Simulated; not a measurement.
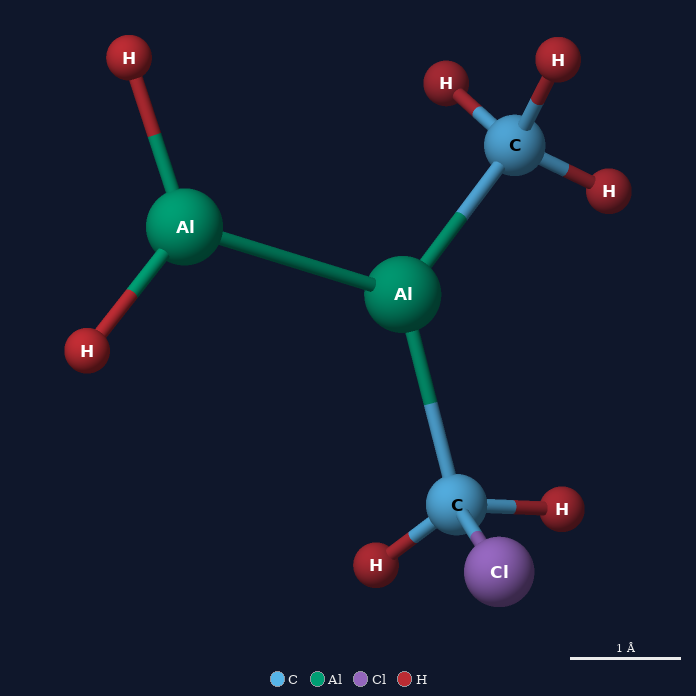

Starting geometry of the run.

Input file:

```yaml
crystal:
  periodic: [false, false, false]
  atoms:
    - {symbol: C, position_ang: [-1.654100, 0.232700, 1.074000]}
    - {symbol: Al, position_ang: [-0.016200, -0.021200, 0.053900]}
    - {symbol: Al, position_ang: [1.714300, 1.736100, 0.023500]}
    - {symbol: C, position_ang: [0.338700, -1.703400, -0.952100]}
    - {symbol: Cl, position_ang: [0.502400, -1.354600, -2.689600]}
    - {symbol: H, position_ang: [-2.216900, 1.191600, 0.661700]}
    - {symbol: H, position_ang: [-1.442700, 0.432700, 2.139900]}
    - {symbol: H, position_ang: [-2.321800, -0.591200, 0.941000]}
    - {symbol: H, position_ang: [1.526800, 3.114800, 0.880500]}
    - {symbol: H, position_ang: [3.100400, 1.497800, -0.756400]}
    - {symbol: H, position_ang: [1.151900, -2.233000, -0.533000]}
    - {symbol: H, position_ang: [-0.605800, -2.357400, -0.809300]}
basis:
  gaussian: {orbitals: def2-SVP}
hamiltonian: {xc: pbe, dispersion: d4}
relax: {f_tol: 0.03, max_steps: 200}
```

Command:

```sh
dft run in.yaml --threads 4 --pin off --events-out ev --progress --plain --max-ram 10444MiB
```

Result (its end):

```
1303 factors; their error is unknown
mean field -27878.60515735 eV, -1024.5198427353 hartree, gradient 2.0e-5 eV, S^2 0.000000; 1 other end points of the search recorded, 0 dependent functions left out
the calculation of the forces begins
reference -27878.60520442 eV, -1024.5198444650 hartree; 31, 31 occupied and 86, 86 virtual orbitals, 1303 factors
Total energy: -27878.86990989 eV, -1024.5295722116 hartree
Atom 0 at    -1.828946     0.212838     0.934583 Å, force    -0.017959    -0.000116     0.007864 eV/Å
Atom 1 at    -0.009940     0.014883     0.200146 Å, force     0.000903    -0.002245    -0.004775 eV/Å
Atom 2 at     1.915557     1.733169    -0.019562 Å, force     0.000989    -0.000272    -0.001203 eV/Å
Atom 3 at     0.412870    -1.757439    -0.622740 Å, force    -0.003949     0.000875     0.005673 eV/Å
Atom 4 at    -0.137743    -0.859864    -2.175963 Å, force     0.000155     0.000390     0.002118 eV/Å
Atom 5 at    -2.241875     1.230487     0.772244 Å, force     0.004223    -0.015335     0.003626 eV/Å
Atom 6 at    -1.825436     0.040475     2.034145 Å, force    -0.000097     0.002643    -0.019005 eV/Å
Atom 7 at    -2.533247    -0.521140     0.488443 Å, force     0.012684     0.012405     0.006619 eV/Å
Atom 8 at     1.946265     3.182536     0.687541 Å, force     0.000828    -0.000892     0.001834 eV/Å
Atom 9 at     3.206541     1.385652    -0.923783 Å, force    -0.000617     0.000122    -0.001378 eV/Å
Atom 10 at     1.445562    -2.096807    -0.823538 Å, force     0.002350     0.001583    -0.000594 eV/Å
Atom 11 at    -0.272607    -2.619891    -0.517417 Å, force     0.000491     0.000842    -0.000779 eV/Å
Dipole moment:    -0.125840    -0.348282     0.141809 e Å
```

Run time: the calculation behind this (12 atoms in its input) took 37 s of wall time on 4 threads of Arm Neoverse N1. The host was shared with other jobs. The program was a development build.
